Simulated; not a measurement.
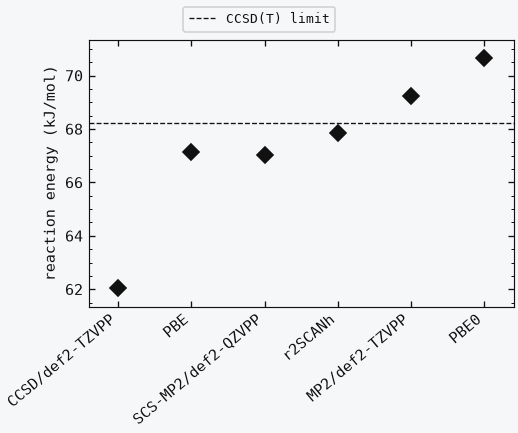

Electronic reaction energy of AlH₂OI ([OH][AlH][I]) + NH₃ (N) → AlNH₄O ([NH2][AlH][OH]) + HI (I) (SMILES in brackets) at several levels (functionals in def2-TZVPP unless a basis is named), isolated molecules at PBE0-D4 triple-zeta geometries, minima by their frequencies, no zero-point or thermal terms. The line is frozen-core CCSD(T) at the basis limit (MP2 extrapolated from triple and quadruple zeta, plus CCSD(T) less MP2 in a smaller set). The distance of CCSD/def2-TZVPP, SCS-MP2/def2-QZVPP and MP2/def2-TZVPP to the limit includes basis error. Core potentials past Kr. The limit lies 5.4 kJ/mol from CCSD(T)/def2-TZVPP, so the line itself is uncertain by a part of that.

> What do zero-point energy and temperature add?

Zero-point change −12.3 kJ/mol; at 298.15 K and 1 bar the CCSD(T) limit plus thermal terms gives an enthalpy of reaction of 55.9 and a free energy of 57.2 kJ/mol (harmonic PBE0-D4 modes, ideal gas).

> What range do the values span, the line included?

From 62.0 kJ/mol (CCSD/def2-TZVPP) to 70.6 kJ/mol (PBE0).

Caveats: outer-core shells are correlated without core-valence functions, which makes the correlated values less sure; spin-orbit coupling is left out, and with I it can shift these values.
